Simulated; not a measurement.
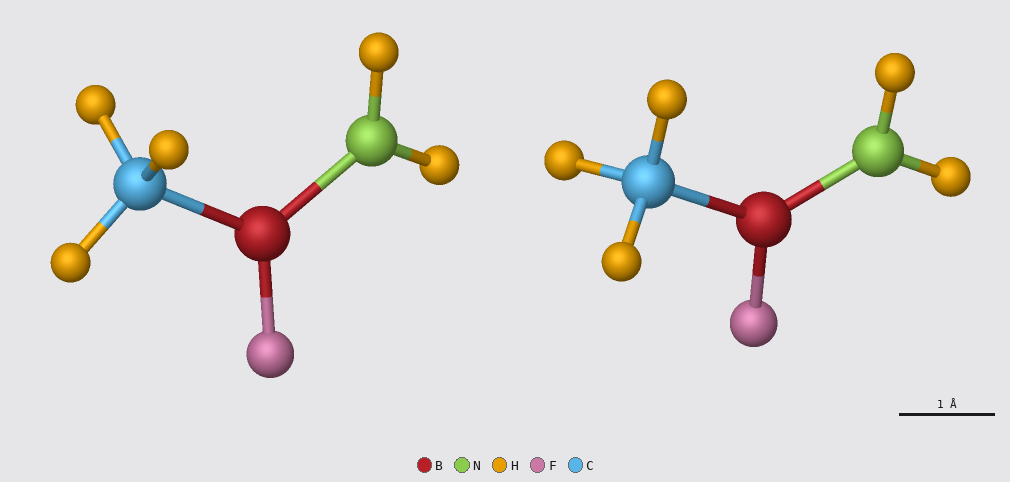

Two geometries of CH₅BFN, drawn at one scale. One is the start of a relaxation, the other its converged end. A ball-and-stick model, seen at a tilt.

Theory: RKS B3LYP/6-31G* in the program. (no spin polarisation; force threshold 0.02 eV/Å; at most 40 steps)

Which geometry has the lower energy?

Answer. The right one is the relaxed one. The run prepares the start of a later molecular dynamics calculation, from a guessed geometry. The energy falls by 0.604 eV in 14 accepted moves (18 points after the start). Largest force component: 3.6 eV/Å at the start, 0.0047 eV/Å at the end. The line search rejected the trial steps at points 3, 6, 9, 13 of the run, counted from 0. The largest move after the best rigid fit is that of an H atom, 0.72 Å. By element the largest moves are H 0.72 Å, F 0.70 Å, B 0.21 Å, N 0.18 Å, C 0.04 Å. Some distances before and after: B–N 1.550 → 1.404 Å, H–N 1.060 → 1.011 Å, B–F 1.320 → 1.352 Å, B–C 1.600 → 1.577 Å. Bond angles that change, for instance: H–N–H 120.0° → 114.3°, B–C–H 109.5° → 113.7°, N–B–C 120.0° → 123.8°. Among other motions, groups turn about B–C by about 60°.

Timing: the B3LYP/6-31G* relaxation behind this (9 atoms in its input) took 52 s (wall time) on one thread of Arm Neoverse V1, with a peak memory of 0.16 GiB. Launch command: `dft run input.yaml --threads 1 --pin off --max-ram 2048MiB --backend cpu --events-out ev --progress --plain --runs-dir out`. The host was shared, so the time is rough. The program was a development build.
